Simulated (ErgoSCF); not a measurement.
# BSiH5 (BH2(SiH3)): levels of theory compared

Wanted: a comparison of 6 runs (HF/STO-3G, HF/3-21G, B3LYP/STO-3G, B3LYP/6-31G*, PBE0/def2-SVP, PBE/6-311G**) of BSiH5 (BH2(SiH3)). 

The results are computed with ErgoSCF 3.8.

1 further run of the same task is left out (set aside as unsound or not needed).

### Step 1. The system as given

BSiH5 has 7 atoms, charge 0, and is taken as a singlet. As SMILES, `[H]B([H])[SiH3]`. The coordinates come from a GFN2-xTB relaxation.

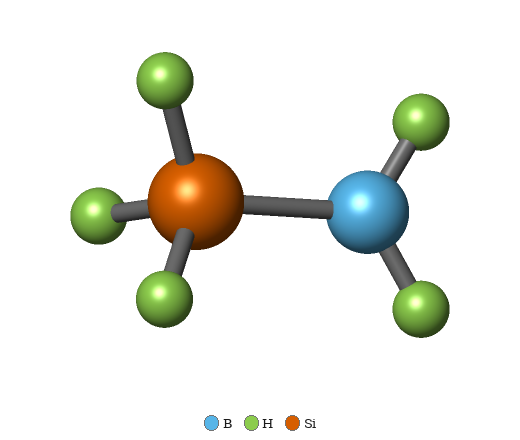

The structure, seen from a chosen angle (boron blue, hydrogen green, silicon orange).

### Step 2. A single-point energy at HF/STO-3G (run 1)

The input, job.ego:

```
set_nthreads(1)
molecule_inline
B      1.12540750     1.96259396     0.01126277
H      3.33563117     2.03510276     0.05177850
H      0.07411506     3.90602611    -0.09070685
Si    -0.71371176    -1.24338310     0.03477096
H     -3.23851815    -1.14462601     1.19617774
H      0.56791939    -3.33381703     1.34750701
H     -1.15082431    -2.18189668    -2.55079012
EOF
basis = "STO-3G"
scf.output_mulliken_pop = 1
scf.use_diagonalization = 1
scf.max_number_of_iterations = 120
tmpdir = "."
run "HF"
```

The basis set STO-3G is read from a file made from the Basis Set Exchange's data (not shown).

On the command line:

```console
$ ergo job.ego
```

The log of the run:

```text
[...]
INSC SCF_general constructor, number of basis functions: 19
[...]
INSC Energy   1 =       -246.56471788667
[...]
INDE E_LUMO =          0.22030621078
[...]
INSC Energy  11 =       -312.84673740265  ( diff     -0.000000000007617 )
[...]
RESC CONVERGED after  11 iterations.
RESC FINAL ENERGY:       -312.84673740265
[...]
INSC SCF: dipole_moment_x [atomic units] =       0.09448008
INSC SCF: dipole_moment_y [atomic units] =       0.16356879
INSC SCF: dipole_moment_z [atomic units] =       0.00413902
[...]
```

It took 0.89 s on 1 thread of Arm Neoverse V2, shared host; peak memory 0.26 GiB.

### Step 3. A single-point energy at HF/3-21G (run 2)

The input, run.inp:

```
set_nthreads(1)
molecule_inline
B    1.12540750   1.96259396   0.01126277
H    3.33563117   2.03510276   0.05177850
H    0.07411506   3.90602611  -0.09070685
Si  -0.71371176  -1.24338310   0.03477096
H   -3.23851815  -1.14462601   1.19617774
H    0.56791939  -3.33381703   1.34750701
H   -1.15082431  -2.18189668  -2.55079012
EOF
basis = "3-21G"
charge = 0
tmpdir = "."
scf.max_number_of_iterations = 120
scf.output_mulliken_pop = 1
scf.use_diagonalization = 1
run "HF"
```

The basis set 3-21G is read from a file made from the Basis Set Exchange's data (not shown).

On the command line:

```console
$ ergo run.inp
```

The log of the run:

```text
[...]
INSC SCF_general constructor, number of basis functions: 32
[...]
INSC Energy   1 =       -174.68238831365
[...]
INDE E_LUMO =          0.04596088782
[...]
INSC Energy  16 =       -314.77979298448  ( diff     -0.000000000022737 )
[...]
RESC CONVERGED after  16 iterations.
RESC FINAL ENERGY:       -314.77979298448
[...]
INSC SCF: dipole_moment_x [atomic units] =       0.14996332
INSC SCF: dipole_moment_y [atomic units] =       0.25955259
INSC SCF: dipole_moment_z [atomic units] =      -0.01174258
[...]
```

It took 1.3 s on 1 thread of Arm Neoverse V2, shared host; peak memory 0.26 GiB.

Run 3 isn't shown in full; the table further down has it.

### Step 4. The energy at B3LYP/6-31G(d) (spherical functions) (run 4)

The input, job.ego:

```
set_nthreads(1)
molecule_inline
B  1.12540750 1.96259396 0.01126277
H  3.33563117 2.03510276 0.05177850
H  0.07411506 3.90602611 -0.09070685
Si -0.71371176 -1.24338310 0.03477096
H  -3.23851815 -1.14462601 1.19617774
H  0.56791939 -3.33381703 1.34750701
H  -1.15082431 -2.18189668 -2.55079012
EOF
scf.max_number_of_iterations = 120
scf.output_mulliken_pop = 1
scf.use_diagonalization = 1
XC.angint = 41
tmpdir = "."
charge = 0
XC.radint = 1e-11
basis = "6-31G*"
XC.sparse_mode = 0
run "B3LYP-G"
```

The basis set 6-31G* is read from a file made from the Basis Set Exchange's data (not shown).

On the command line:

```console
$ ergo job.ego
```

The log of the run:

```text
[...]
INDF Weighted mixed functional:
[...]
INSC Energy   1 =       -146.33192062680
[...]
INDE E_LUMO =         -0.09237453816
[...]
INSC Energy  16 =       -317.29940677300  ( diff     -0.000000000002274 )
[...]
RESC CONVERGED after  16 iterations.
RESC FINAL ENERGY:       -317.29940677300
[...]
INSC SCF: dipole_moment_x [atomic units] =       0.13361953
INSC SCF: dipole_moment_y [atomic units] =       0.23108728
INSC SCF: dipole_moment_z [atomic units] =      -0.01612509
[...]
```

Run time: 6.9 s. Hardware: 1 thread of Arm Neoverse V2, shared host; peak memory 0.26 GiB.

Run 5 isn't shown in full; the table further down has it.

### Step 5. The energy at PBE/6-311G(d,p) (run 6)

The input, run.inp:

```
# BH5Si, PBE
set_nthreads(1)
XC.radint = 1e-11
scf.max_number_of_iterations = 120
tmpdir = "."
basis = "6-311G**"
XC.sparse_mode = 0
scf.output_mulliken_pop = 1
XC.angint = 41
charge = 0
scf.use_diagonalization = 1
molecule_inline Angstrom
B      0.595540     1.038560     0.005960
H      1.765140     1.076930     0.027400
H      0.039220     2.066980    -0.048000
Si    -0.377680    -0.657970     0.018400
H     -1.713750    -0.605710     0.632990
H      0.300530    -1.764180     0.713070
H     -0.608990    -1.154610    -1.349820
EOF
run "PBE"
```

The basis set 6-311G** is read from a file made from the Basis Set Exchange's data (not shown).

On the command line:

```console
$ ergo < run.inp
```

The log of the run:

```text
[...]
INDF Weighted mixed functional:
[...]
INSC Energy   1 =       -136.81414084867
[...]
INDE E_LUMO =         -0.13171570563
[...]
INSC Energy  15 =       -317.08949684625  ( diff     -0.000000000000512 )
[...]
RESC CONVERGED after  15 iterations.
RESC FINAL ENERGY:       -317.08949684625
[...]
INSC SCF: dipole_moment_x [atomic units] =       0.10092617
INSC SCF: dipole_moment_y [atomic units] =       0.17356913
INSC SCF: dipole_moment_z [atomic units] =      -0.02645533
[...]
```

It took 8.4 s on 1 thread of Arm Neoverse V2, shared host; peak memory 0.26 GiB.

### Step 6. All runs side by side

```csv
run,level,integration grid,radint,energy (Eh),dipole moment (D),wall time
1,HF/STO-3G,–,–,-312.846737,0.48,0.89 s
2,HF/3-21G,–,–,-314.779793,0.76,1.3 s
3,B3LYP/STO-3G,Turbo,1e-11,-313.645499,0.25,2.2 s
4,B3LYP/6-31G* (spherical functions),Turbo,1e-11,-317.299407,0.68,6.9 s
5,PBE0/def2-SVP,Turbo,1e-11,-317.006635,0.65,9.3 s
6,PBE/6-311G**,Turbo,1e-11,-317.089497,0.51,8.4 s
```

### Step 7. Results

| quantity | value |
| --- | --- |
| run 6: total energy | -317.08950 Eh |
| run 6: dipole moment | 0.51 D |

What this shows: The dipole moment (its size) runs from 0.25 D (B3LYP/STO-3G) to 0.76 D (HF/3-21G). The two ends differ in method and basis. Totals of different functionals can't be ranked against each other. In runs 1, 3 the basis is minimal, so the values are rough. All runs together took 29 s, the longest 9.3 s.
